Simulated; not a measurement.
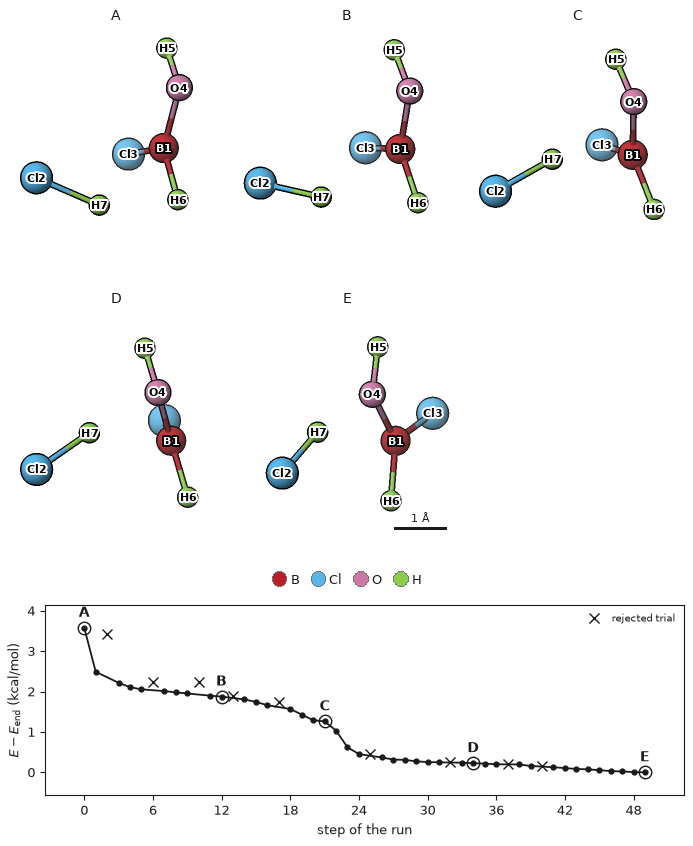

Frames of a relaxation of BH3OCl2, marked on the history of the run. Style: ball-and-stick. Shown from a free direction.

The run was meant to prepare an end point of a later path (reaction) calculation, from a guessed geometry; whether the relaxed structure still is that end point isn't judged here.

These are results of RKS B3LYP-D4/def2-SVP, not measurements. Settings: no spin polarisation; force threshold 0.03 eV/Å; at most 50 steps.

**What happens along the run?**

The relaxation stopped without meeting its thresholds, so the last structure isn't shown to be converged. It used up its limit of 50 steps. After 40 accepted moves (49 points after the start) the energy has fallen by 3.58 kcal/mol. Largest force component: 0.9 eV/Å at the start, 0.055 eV/Å at the end. The line search rejected the trial steps at points 2, 6, 10, 13, 17, 25, 32, 37 and more of the run, counted from 0. The forces were under the threshold at step 27 (counted from 0), but the run went on from there. The largest move after the best rigid fit is that of Cl3, 1.53 Å. Largest moves by element: Cl 1.53 Å, H 1.16 Å, O 0.88 Å, B 0.44 Å. Among the contacts that change: Cl2–H7 1.333 → 1.298 Å, B1–O4 1.339 → 1.350 Å. From step 0 to 12: H7 moves most (0.58 Å), energy −1.70 kcal/mol. From step 12 to 21: H7 moves most (0.69 Å), energy −0.61 kcal/mol. From step 21 to 34: Cl atoms move most (0.52 Å), energy −1.04 kcal/mol. From step 34 to 49: Cl3 moves most (0.75 Å), energy −0.23 kcal/mol.

Cost: the B3LYP-D4/def2-SVP relaxation behind this (7 atoms in its input) lasted 1.9 min of wall time on one thread of Arm Neoverse V2, with a peak memory of 0.15 GiB. Command: `dft run input.yaml --threads 1 --pin off --max-ram 2048MiB --backend cpu --events-out ev --progress --plain --runs-dir out`. The host was shared, so the time is rough. The program was a development build.
